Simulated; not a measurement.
## Sr2Hf (built on the sites of a database entry of HfBe2), mode at q = (0, -0.5, -0.5) of 39.7i cm⁻¹, pattern of space group no. 74: energy from the parent against largest atomic shift, fitted and tested on a withheld row

System: Sr2Hf (built on the sites of a database entry of HfBe2), mode at q = (0, -0.5, -0.5) of 39.7i cm⁻¹, pattern of space group no. 74, 2 Hf and 4 Sr in the cell. Cell as run: a = 5.887, b = 6.626, c = 6.755 Å, angles 60.6, 64.2, 90.0°, 6 atoms. From the study “Sr2Hf (built on the sites of a database entry of HfBe2): following an unstable mode”.

Method: DFT PBEsol, scalar-relativistic, plane waves, PAW. Settings shared by all rows: cutoff 420 eV, Methfessel-Paxton occupations, smearing width 0.2 eV. Each path keeps the symmetry of its pattern, so a lower phase may lie along a pattern not tried. Spin-orbit coupling is left out, which can matter for the heavy elements here. A phonon run warned that its eigensolver left some bands unconverged in a pass. The starting cell was built on a prototype and not taken from a measurement, so the phase need not exist.

Computed values, one withheld:

| largest atomic shift (Å) | energy from the parent (meV/atom) |
| --- | --- |
| 0 | 0.00 |
| 0.04 | -0.38 |
| 0.08 | -1.34 |
| 0.14 | -2.70 |
| 0.22 | ? |
| 0.32 | 16.10 |

Q: Choose a law, fit it, and give the withheld energy from the parent (largest atomic shift = 0.22 Å).

**Law.** Measured from the parent, where it is zero, the energy is expanded in even powers of the amplitude, as for a mode whose two signs are alike. In symbols, E = c2 u² + c4 u⁴ + c6 u⁶, with energy from the parent in meV/atom.

**Fit.** Least squares on 4 rows gives c2 = -246.586, c4 = 5933.55 and c6 = -19434.3.

| largest atomic shift (Å) | computed | fit | computed − fit |
| --- | --- | --- | --- |
| 0.04 | -0.38 | -0.379 | -0.001 |
| 0.08 | -1.34 | -1.340 | 0.000 |
| 0.14 | -2.70 | -2.700 | 0.000 |
| 0.32 | 16.10 | 16.100 | 0.000 |

The quadratic term is negative, so the parent is unstable along this mode; the fit's minimum lies at u = 0.153 Å, 2.77 meV/atom down.

**Prediction.** At largest atomic shift = 0.22 Å the law predicts -0.239 meV/atom. The computed value is -0.57 meV/atom, 0.331 below the prediction. The row lies between fitted rows, so this is an interpolation.

So the prediction fails: the law follows the fitted rows but not this one.

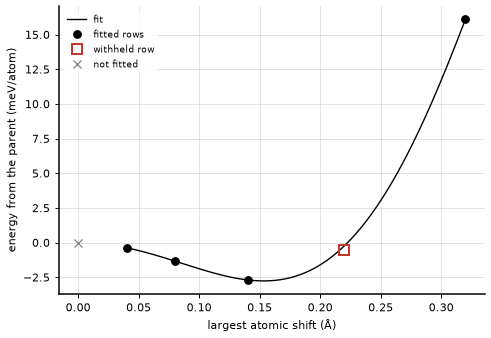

The rows, the fitted law and the withheld row.

Measured cost of this study's runs, whether or not they are used above (PBEsol, Sr2Hf, cutoff 420 eV), all on 8 threads of Intel Xeon Platinum 8488C (Sapphire Rapids), shared host:

| run | atoms | k-mesh | q-mesh | runs | wall time |
| --- | --- | --- | --- | --- | --- |
| SCF | 3 | 6×6×4 | – | 1 | 1.6 s |
| cell relaxation | 3 | 12×12×10 | – | 1 | 20 s |
| cell relaxation | 3 | 9×9×12 | – | 1 | 3.8 s |
| cell relaxation | 3 | 10×10×12 | – | 1 | 5.2 s |
| DFPT phonons | 3 | 10×10×12 | – | 1 | 27 s |
| DFPT phonons | 3 | 10×10×12 | 2×2×4 | 1 | 3.2 min |
| SCF | 6 | 8×8×8 | – | 6 | 5.1 to 7.2 s each |

[Hosts, paths, dates, database ids (printed as entryN), source tags and the programs' standing remarks are cut or masked in the printed files.]
